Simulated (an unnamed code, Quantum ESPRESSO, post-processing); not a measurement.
# Work function of Rh(100), 5 layers, one monolayer of S on top sites, part 5 of 5

Aim: the work function of each face of Rh(100), 5 layers, one monolayer of S on top sites, and how it moves with functional, pseudopotentials and boundary condition.

Quantum ESPRESSO 7.5; plane-wave DFT, PBE, GBRV ultrasoft pseudopotentials; geometry and cross-check by the unnamed code with PAW datasets.

So far. Step 9 (Self-consistent run: PBEsol, GBRV ultrasoft): The upper face goes from 5.114 eV (PBE, GBRV) to 5.171 eV, a change of +0.057 eV. Step 10 (Self-consistent run: Wu-Cohen, GBRV ultrasoft): The upper face goes from 5.114 eV (PBE, GBRV) to 5.160 eV, a change of +0.047 eV.

## (11) Ground state: PW91, GBRV ultrasoft

Level of this step: plane-wave DFT, PW91, GBRV ultrasoft pseudopotentials made under PBE (Quantum ESPRESSO 7.5). input_dft overrides the functional of the files.

Contents of gbrv-pw91.in:

```
&control
  prefix = 'gbrv-pw91'
  outdir = './out'
  pseudo_dir = './pseudo'
  calculation = 'scf'
  tprnfor = .true.
/
&system
  ibrav = 0
  nat = 6
  ntyp = 2
  ecutwfc = 40
  ecutrho = 200
  input_dft = 'pw91'
  occupations = 'smearing'
  smearing = 'mv'
  degauss = 0.02
  assume_isolated = 'esm'
  esm_bc = 'bc1'
/
&electrons
  conv_thr = 1e-07
  mixing_beta = 0.4
  electron_maxstep = 120
  mixing_mode = 'local-TF'
/
ATOMIC_SPECIES
  Rh  102.9055  rh_pbe_v1.4.uspp.F.UPF
  S   32.0600  s_pbe_v1.4.uspp.F.UPF
CELL_PARAMETERS angstrom
  2.68700576850000 0.00000000000000 0.00000000000000
  0.00000000000000 2.68700576850000 0.00000000000000
  0.00000000000000 0.00000000000000 26.60000000000000
ATOMIC_POSITIONS crystal
  Rh  0.000000000000 0.000000000000 -0.185982623523
  Rh  0.500000000000 0.500000000000 -0.114554052123
  Rh  0.000000000000 0.000000000000 -0.043125480723
  Rh  0.500000000000 0.500000000000 0.029824645606
  Rh  0.000000000000 0.000000000000 0.102786210192
  S   0.000000000000 0.000000000000 0.185982623523
K_POINTS automatic
  10 10 1 0 0 0
```

Launch:

```console
> OMP_NUM_THREADS=1 mpirun -n 4 pw.x -nk 4 -in gbrv-pw91.in > gbrv-pw91.out
```

The program printed:

```text
[banner, memory and clock lines left out]
Program PWSCF v.7.5 starts
[citation notice left out]

[...]
Message from routine setup:
[...]
bravais-lattice index     =            0
     lattice parameter (alat)  =       5.0777  a.u.
     unit-cell volume          =    1296.0311 (a.u.)^3
     number of atoms/cell      =            6
     number of atomic types    =            2
     number of electrons       =        81.00
     number of Kohn-Sham states=           49
     kinetic-energy cutoff     =      40.0000  Ry
     charge density cutoff     =     200.0000  Ry
     scf convergence threshold =      1.0E-07
     mixing beta               =       0.4000
     number of iterations used =            8  local-TF  mixing
     Exchange-correlation= PW91
                           (   1   4   2   2   0   0   0)

     Effective Screening Medium Method
     Boundary Conditions: Vacuum-Slab-Vacuum
     total charge in unit cell        =   0.0000
     grid points for fit at edges     =        4

[...]
PseudoPot. # 1 for Rh read from file:
     ./pseudo/rh_pbe_v1.4.uspp.F.UPF
     Pseudo is Ultrasoft + core correction, Zval = 15.0
     Generated by new atomic code, or converted to UPF format
     Using radial grid of  969 points,  7 beta functions with:
                l(1) =   0
                l(2) =   0
                l(3) =   1
                l(4) =   1
                l(5) =   2
                l(6) =   2
                l(7) =   2
     Q(r) pseudized with  8 coefficients,  rinner =    1.200   1.200   1.200
                                                       1.200   1.200

     PseudoPot. # 2 for S  read from file:
     ./pseudo/s_pbe_v1.4.uspp.F.UPF
     Pseudo is Ultrasoft + core correction, Zval =  6.0
     Generated by new atomic code, or converted to UPF format
     Using radial grid of  907 points,  6 beta functions with:
                l(1) =   0
                l(2) =   0
                l(3) =   1
                l(4) =   1
                l(5) =   2
                l(6) =   2
     Q(r) pseudized with  8 coefficients,  rinner =    1.300   1.300   1.300
                                                       1.300   1.300

     atomic species   valence    mass     pseudopotential
     Rh               15.00   102.90550     Rh( 1.00)
     S                 6.00    32.06000     S ( 1.00)

      8 Sym. Ops. (no inversion) found

[...]
number of k points=    21  Marzari-Vanderbilt smearing, width (Ry)=  0.0200
[...]
Dense  grid:    62047 G-vectors     FFT dimensions: (  24,  24, 240)

     Smooth grid:    44311 G-vectors     FFT dimensions: (  24,  24, 216)

     Initial potential from superposition of free atoms

     starting charge      78.4995, renormalised to      81.0000

     negative rho (up, down):  2.822E-01 0.000E+00
     Starting wfcs are   64 randomized atomic wfcs

     Self-consistent Calculation

     iteration #  1     ecut=    40.00 Ry     beta= 0.40
     Davidson diagonalization with overlap
     c_bands:  1 eigenvalues not converged
     c_bands:  2 eigenvalues not converged
     c_bands:  2 eigenvalues not converged
     c_bands:  4 eigenvalues not converged
     ethr =  1.00E-02,  avg # of iterations = 14.4

     negative rho (up, down):  3.482E-01 0.000E+00

     total energy              =    -872.14627346 Ry
     estimated scf accuracy    <     599.51373540 Ry

     iteration #  2     ecut=    40.00 Ry     beta= 0.40
[...]
negative rho (up, down):  3.449E-01 0.000E+00

[...]
total energy              =    -877.56394990 Ry
     estimated scf accuracy    <      78.04605598 Ry

     iteration #  3     ecut=    40.00 Ry     beta= 0.40
[...]
negative rho (up, down):  3.773E-01 0.000E+00

[...]
total energy              =    -871.95661721 Ry
     estimated scf accuracy    <      53.83392691 Ry

     iteration #  4     ecut=    40.00 Ry     beta= 0.40
[...]
c_bands:  4 eigenvalues not converged
     c_bands:  4 eigenvalues not converged
[...]
negative rho (up, down):  3.200E-01 0.000E+00

[...]
total energy              =    -877.94697032 Ry
     estimated scf accuracy    <     723.32606044 Ry

     iteration #  5     ecut=    40.00 Ry     beta= 0.40
[...]
negative rho (up, down):  3.184E-01 0.000E+00

[...]
total energy              =    -882.29360530 Ry
     estimated scf accuracy    <      66.16019215 Ry

     iteration #  6     ecut=    40.00 Ry     beta= 0.40
[...]
negative rho (up, down):  3.289E-01 0.000E+00

[...]
total energy              =    -883.92647778 Ry
     estimated scf accuracy    <      58.46792583 Ry

[...]
iteration # 62     ecut=    40.00 Ry     beta= 0.40
[...]
negative rho (up, down):  2.907E-01 0.000E+00

[...]
total energy              =    -880.62756058 Ry
     estimated scf accuracy    <       0.00000110 Ry

     iteration # 63     ecut=    40.00 Ry     beta= 0.40
[...]
negative rho (up, down):  2.907E-01 0.000E+00

[...]
total energy              =    -880.62754341 Ry
     estimated scf accuracy    <       0.00000060 Ry

     iteration # 64     ecut=    40.00 Ry     beta= 0.40
[...]
negative rho (up, down):  2.907E-01 0.000E+00

[...]
total energy              =    -880.62752195 Ry
     estimated scf accuracy    <       0.00000013 Ry

     iteration # 65     ecut=    40.00 Ry     beta= 0.40
[...]
negative rho (up, down):  2.907E-01 0.000E+00

[...]
End of self-consistent calculation

          k = 0.0000 0.0000 0.0000 (  5501 PWs)   bands (ev):

   -52.1005 -51.9451 -51.7550 -51.7285 -51.7285 -51.6120 -51.6120 -51.5372
   -51.5181 -51.5181 -51.2934 -51.2934 -51.1015 -51.0811 -51.0811 -20.0719
   -12.5808 -11.5595 -11.1341 -10.7795 -10.4457 -10.3411 -10.1911 -10.0115
    -9.4625  -8.7560  -8.3370  -7.8849  -7.8849  -7.2390  -7.2390  -6.8175
    -6.5124  -6.3129  -6.3129  -6.2761  -5.9179  -5.5308  -5.2797  -5.2797
    -5.0931  -4.8379  -4.6982  -4.5377  -4.4418  -4.4418  -2.9284  -2.8991
    -2.8991

          k = 0.0000 0.1000 0.0000 (  5505 PWs)   bands (ev):

   -52.0883 -51.9481 -51.8003 -51.7301 -51.7211 -51.6492 -51.6089 -51.5593
   -51.5265 -51.5169 -51.3271 -51.2916 -51.1178 -51.0971 -51.0787 -19.9237
   -12.3307 -11.3611 -10.9641 -10.5979 -10.2818 -10.1999 -10.0369  -9.8502
    -9.3176  -8.6693  -8.2193  -7.9668  -7.8225  -7.5260  -7.2674  -7.1894
    -6.6507  -6.5103  -6.2989  -6.1727  -5.9873  -5.6825  -5.6308  -5.4640
    -5.2469  -4.9916  -4.8722  -4.6785  -4.3552  -4.0979  -3.6698  -2.8154
    -1.9741

[...]
the Fermi energy is    -5.1499 ev

!    total energy              =    -880.62751723 Ry
     estimated scf accuracy    <       0.00000006 Ry
     smearing contrib. (-TS)   =      -0.00010308 Ry
     internal energy E=F+TS    =    -880.62741415 Ry

     The total energy is F=E-TS. E is the sum of the following terms:
     one-electron contribution =   21322.72565600 Ry
     hartree contribution      =  -10665.09095463 Ry
     xc contribution           =    -158.64925257 Ry
     ewald contribution        =  -11379.61286294 Ry

     convergence has been achieved in  65 iterations

     negative rho (up, down):  2.907E-01 0.000E+00

     Forces acting on atoms (cartesian axes, Ry/au):

     atom    1 type  1   force =     0.00000000    0.00000000    0.01076271
     atom    2 type  1   force =     0.00000000    0.00000000   -0.02167611
     atom    3 type  1   force =     0.00000000    0.00000000    0.00954325
     atom    4 type  1   force =     0.00000000    0.00000000    0.00163491
     atom    5 type  1   force =     0.00000000    0.00000000   -0.00216901
     atom    6 type  2   force =     0.00000000    0.00000000    0.00224414

     Total force =     0.026252     Total SCF correction =     0.002293

[...]
```

Numbers from this step:

| Item | Value |
| --- | --- |
| free energy | -11981.5478 eV |
| Fermi energy | -5.150 eV |
| vacuum line at the lower end of the cell, over the Fermi level | 5.146 eV |
| vacuum line at the upper end of the cell, over the Fermi level | 5.154 eV |

The potential energy, planar mean oscillates, so the rows of the table below give means over windows of 1.94 Å about each position, cut where the curve ends. Its maxima inside the range that stand out by 2 % of the span (Å: eV): -4.0: -2.99, -2.1: -3.28, -0.2: -2.80, 1.8: -2.78, 3.9: 1.15. Its minima: -5.0: -15.5, -3.0: -15.8, -1.1: -15.9, 0.8: -15.9, 2.8: -15.7, 5.0: -17.2.

Electrostatic potential energy of an electron; zero at the Fermi level. The potential energy, planar mean by z; means over each step:

```csv
z (Å),"potential energy, planar mean (eV)"
-12.33,5.15
-10.39,5.15
-8.45,5.13
-6.51,2.83
-4.57,-9.48
-2.63,-9.87
-0.69,-9.64
1.25,-9.58
3.19,-7.70
5.13,-7.39
7.07,4.91
9.01,5.15
10.95,5.15
12.89,5.15
```

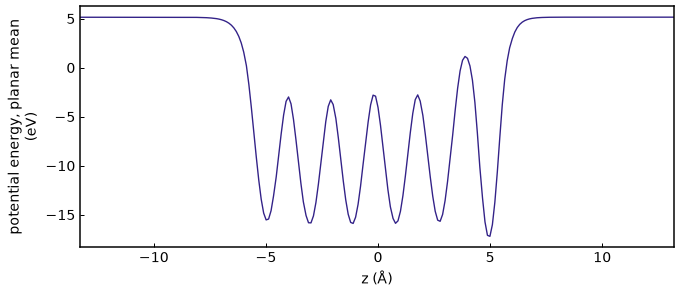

Potential energy, planar mean against z.

The upper face goes from 5.114 eV (PBE, GBRV) to 5.154 eV, a change of +0.040 eV.

## (12) All levels side by side

All levels:

```csv
level,upper face (eV),lower face (eV),dipole (e Å),CPU time (s)
"QE PBE GBRV, sawtooth",5.113,5.086,-0.001083,-
"QE PBE GBRV, ESM bc1",5.114,5.087,-,-
"QE PBEsol GBRV ultrasoft, ESM bc1",5.171,5.204,-,-
"QE Wu-Cohen GBRV ultrasoft, ESM bc1",5.16,5.204,-,-
"QE PW91 GBRV ultrasoft, ESM bc1",5.154,5.146,-,-
"unnamed-code PBE PAW, sawtooth (time of the whole relaxation)",5.107,5.082,-0.001003,98.09
```

The times are CPU seconds on a shared host.

## (13) Ground state

Level of this step: plane-wave DFT, PBE, GBRV ultrasoft pseudopotentials (Quantum ESPRESSO 7.5).

esm.w0.in, as its differences from the input of step 11:

```diff
@@ -1,3 +1,3 @@
 &control
-  prefix = 'gbrv-pw91'
+  prefix = 'esm.w0'
   outdir = './out'
@@ -13,3 +13,2 @@
   ecutrho = 200
-  input_dft = 'pw91'
   occupations = 'smearing'
@@ -25,2 +24,3 @@
   mixing_mode = 'local-TF'
+  diagonalization = 'ppcg'
 /
@@ -41,2 +41,2 @@
 K_POINTS automatic
-  10 10 1 0 0 0
+  7 7 1 0 0 0
```

Launch:

```console
> OMP_NUM_THREADS=1 mpirun -n 4 pw.x -nk 2 -in esm.w0.in > esm.w0.out
```

The program printed:

```text
[banner, memory and clock lines left out]
Program PWSCF v.7.5 starts

          URL

 %%%%%%%%%%%%%%%%%%%%%%%%%%%%%%%%%%%%%%%%%%%%%%%%%%%%%%%%%%%%%%%%%%%%%%%%%%%%%%
     Error in routine iosys (1):
     PPCG diagonalization not supported anymore (Dec. 2024)
 %%%%%%%%%%%%%%%%%%%%%%%%%%%%%%%%%%%%%%%%%%%%%%%%%%%%%%%%%%%%%%%%%%%%%%%%%%%%%%

     stopping ...
[the rest left out]
```

The input was rejected at the start.

The fault put into the input: an eigensolver that this release has dropped (electrons.diagonalization = "ppcg").

The message: “iosys (1): PPCG diagonalization not supported anymore (Dec. 2024)”. This release no longer has that solver; david, paro or rmm-davidson serve.

## (14) SCF with pw.x, with ATOMIC_POSITIONS = about z = c/2

One more run, with a changed input.

Contents of esm.bad.in:

```
&control
  prefix = 'esm.bad'
  outdir = './out'
  pseudo_dir = './pseudo'
  calculation = 'scf'
  tprnfor = .true.
/
&system
  ibrav = 0
  nat = 6
  ntyp = 2
  ecutwfc = 40
  ecutrho = 200
  occupations = 'smearing'
  smearing = 'mv'
  degauss = 0.02
  assume_isolated = 'esm'
  esm_bc = 'bc1'
/
&electrons
  conv_thr = 1e-07
  mixing_beta = 0.4
  electron_maxstep = 60
  mixing_mode = 'local-TF'
/
ATOMIC_SPECIES
  Rh  102.9055  rh_pbe_v1.4.uspp.F.UPF
  S   32.0600  s_pbe_v1.4.uspp.F.UPF
CELL_PARAMETERS angstrom
  2.68700576850000 0.00000000000000 0.00000000000000
  0.00000000000000 2.68700576850000 0.00000000000000
  0.00000000000000 0.00000000000000 26.60000000000000
ATOMIC_POSITIONS crystal
  Rh  0.000000000000 0.000000000000 0.312030075200
  Rh  0.500000000000 0.500000000000 0.383458646600
  Rh  0.000000000000 0.000000000000 0.454887218000
  Rh  0.500000000000 0.500000000000 0.527837344329
  Rh  0.000000000000 0.000000000000 0.600798908915
  S   0.000000000000 0.000000000000 0.683995322246
K_POINTS automatic
  10 10 1 0 0 0
```

Launch:

```console
> OMP_NUM_THREADS=1 mpirun -n 4 pw.x -nk 4 -in esm.bad.in > esm.bad.out
```

The program printed:

```text
[banner, memory and clock lines left out]
Program PWSCF v.7.5 starts

          URL

     Message from routine setup:
     using ibrav=0 with symmetry is DISCOURAGED, use correct ibrav instead

     G-vector sticks info

     bravais-lattice index     =            0
     lattice parameter (alat)  =       5.0777  a.u.
     unit-cell volume          =    1296.0311 (a.u.)^3
     number of atoms/cell      =            6
     number of atomic types    =            2
     number of electrons       =        81.00
     number of Kohn-Sham states=           49
     kinetic-energy cutoff     =      40.0000  Ry
     charge density cutoff     =     200.0000  Ry
     scf convergence threshold =      1.0E-07
     mixing beta               =       0.4000
     number of iterations used =            8  local-TF  mixing
     Exchange-correlation=  SLA  PW   PBX  PBC
                           (   1   4   3   4   0   0   0)

     Effective Screening Medium Method
     Boundary Conditions: Vacuum-Slab-Vacuum
     total charge in unit cell        =   0.0000
     grid points for fit at edges     =        4

     celldm(1)=   5.077705  celldm(2)=   0.000000  celldm(3)=   0.000000
     celldm(4)=   0.000000  celldm(5)=   0.000000  celldm(6)=   0.000000

     crystal axes: (cart. coord. in units of alat)
               a(1) = (   1.000000   0.000000   0.000000 )
               a(2) = (   0.000000   1.000000   0.000000 )
               a(3) = (   0.000000   0.000000   9.899495 )

     reciprocal axes: (cart. coord. in units 2 pi/alat)
               b(1) = (  1.000000  0.000000  0.000000 )
               b(2) = (  0.000000  1.000000  0.000000 )
               b(3) = (  0.000000  0.000000  0.101015 )

     PseudoPot. # 1 for Rh read from file:
     ./pseudo/rh_pbe_v1.4.uspp.F.UPF
     Pseudo is Ultrasoft + core correction, Zval = 15.0
     Generated by new atomic code, or converted to UPF format
     Using radial grid of  969 points,  7 beta functions with:
                l(1) =   0
                l(2) =   0
                l(3) =   1
                l(4) =   1
                l(5) =   2
                l(6) =   2
                l(7) =   2
     Q(r) pseudized with  8 coefficients,  rinner =    1.200   1.200   1.200
                                                       1.200   1.200

     PseudoPot. # 2 for S  read from file:
     ./pseudo/s_pbe_v1.4.uspp.F.UPF
     Pseudo is Ultrasoft + core correction, Zval =  6.0
     Generated by new atomic code, or converted to UPF format
     Using radial grid of  907 points,  6 beta functions with:
                l(1) =   0
                l(2) =   0
                l(3) =   1
                l(4) =   1
                l(5) =   2
                l(6) =   2
     Q(r) pseudized with  8 coefficients,  rinner =    1.300   1.300   1.300
                                                       1.300   1.300

     atomic species   valence    mass     pseudopotential
     Rh               15.00   102.90550     Rh( 1.00)
     S                 6.00    32.06000     S ( 1.00)

      8 Sym. Ops. (no inversion) found

   Cartesian axes

     site n.     atom                  positions (alat units)
         1        Rh     tau(   1) = (   0.0000000   0.0000000   3.0889401  )
         2        Rh     tau(   2) = (   0.5000000   0.5000000   3.7960469  )
         3        Rh     tau(   3) = (   0.0000000   0.0000000   4.5031537  )
         4        Rh     tau(   4) = (   0.5000000   0.5000000   5.2253231  )
         5        Rh     tau(   5) = (   0.0000000   0.0000000   5.9476058  )
         6        S      tau(   6) = (   0.0000000   0.0000000   6.7712082  )

     number of k points=    21  Marzari-Vanderbilt smearing, width (Ry)=  0.0200
                       cart. coord. in units 2pi/alat
        k(    1) = (   0.0000000   0.0000000   0.0000000), wk =   0.0200000
        k(    2) = (   0.0000000   0.1000000   0.0000000), wk =   0.0800000
        k(    3) = (   0.0000000   0.2000000   0.0000000), wk =   0.0800000
        k(    4) = (   0.0000000   0.3000000   0.0000000), wk =   0.0800000
        k(    5) = (   0.0000000   0.4000000   0.0000000), wk =   0.0800000
        k(    6) = (   0.0000000  -0.5000000   0.0000000), wk =   0.0400000
        k(    7) = (   0.1000000   0.1000000   0.0000000), wk =   0.0800000
        k(    8) = (   0.1000000   0.2000000   0.0000000), wk =   0.1600000
        k(    9) = (   0.1000000   0.3000000   0.0000000), wk =   0.1600000
        k(   10) = (   0.1000000   0.4000000   0.0000000), wk =   0.1600000
        k(   11) = (   0.1000000  -0.5000000   0.0000000), wk =   0.0800000
        k(   12) = (   0.2000000   0.2000000   0.0000000), wk =   0.0800000
        k(   13) = (   0.2000000   0.3000000   0.0000000), wk =   0.1600000
        k(   14) = (   0.2000000   0.4000000   0.0000000), wk =   0.1600000
        k(   15) = (   0.2000000  -0.5000000   0.0000000), wk =   0.0800000
        k(   16) = (   0.3000000   0.3000000   0.0000000), wk =   0.0800000
        k(   17) = (   0.3000000   0.4000000   0.0000000), wk =   0.1600000
        k(   18) = (   0.3000000  -0.5000000   0.0000000), wk =   0.0800000
        k(   19) = (   0.4000000   0.4000000   0.0000000), wk =   0.0800000
        k(   20) = (   0.4000000  -0.5000000   0.0000000), wk =   0.0800000
        k(   21) = (  -0.5000000  -0.5000000   0.0000000), wk =   0.0200000

     Dense  grid:    62047 G-vectors     FFT dimensions: (  24,  24, 240)

     Smooth grid:    44311 G-vectors     FFT dimensions: (  24,  24, 216)

[MPI's abort notice left out]

 %%%%%%%%%%%%%%%%%%%%%%%%%%%%%%%%%%%%%%%%%%%%%%%%%%%%%%%%%%%%%%%%%%%%%%%%%%%%%%
     Error in routine esm_check (4):
     incorrect atomic position for ESM
 %%%%%%%%%%%%%%%%%%%%%%%%%%%%%%%%%%%%%%%%%%%%%%%%%%%%%%%%%%%%%%%%%%%%%%%%%%%%%%

     stopping ...
[the rest left out]
```

The program refused the input before any cycle.

The program's message: “Error in routine esm_check (4): incorrect atomic position for ESM”

The change that led to it: ATOMIC_POSITIONS = "about z = c/2".

The message: “esm_check (4): incorrect atomic position for ESM”. ESM wants the slab about z = 0 inside the cell and no k-points along the normal.

## (15) By hand

In the first self-consistent run, on its own zero, the Fermi level is 5.524 eV and the upper vacuum level 10.637 eV: φ = 10.637 − (5.524) = 5.113 eV.

## (16) Results

| Quantity | Value |
| --- | --- |
| work function of the covered face, PBE, GBRV | 5.11 eV |
| work function of the bare face, PBE, GBRV | 5.09 eV |
| covered face by ESM | 5.11 eV |
| dipole along the normal | -0.00108 e·Å |
| covered face by the unnamed code | 5.11 eV |

At the first level (PBE, GBRV ultrasoft) the work function comes to 5.11 eV on the upper face and 5.09 eV on the lower. The S layer ends 2.21 Å above the top metal plane and leaves the work function within 0.05 eV of the bare face. This is the step −180.95 p/A = +0.03 eV of the slab's dipole p = -0.001083 e Å, which the dipole correction builds in. The bare face is held at bulk positions, so it is no relaxed clean surface. ESM differs from the periodic treatment by +0 meV on the upper face and +1 meV on the lower. Over the levels tried the upper face spans 5.11 eV (unnamed-code PBE PAW, sawtooth) to 5.17 eV (QE PBEsol GBRV ultrasoft, ESM bc1). Quantum ESPRESSO and the unnamed code give 5.11 and 5.11 eV for the upper face, which agree. The unnamed code ran with Fermi-Dirac smearing of 0.1 eV against cold smearing of 0.02 Ry, which alone can move a level by some tens of meV. With 10×10 points and so few layers the values hold to some 0.05 to 0.1 eV. The slab is cut at a tabulated measured bulk lattice constant, given to two decimals. A full 1×1 monolayer may not be the stable structure at this coverage.

[Logs are printed without paths, hosts, clocks, repeated set-up lines and the standing remarks that a program may print on its own settings, such as how far it seeks lower states.]

[Hosts, paths, dates, database ids (printed as entryN), source tags and the programs' standing remarks are cut or masked in the printed files.]

[Maps of the electrostatic potential energy from the unnamed code leave out the sawtooth potential of an applied field or a dipole correction, so their vacuum need not be flat; planar profiles and work functions include it.]
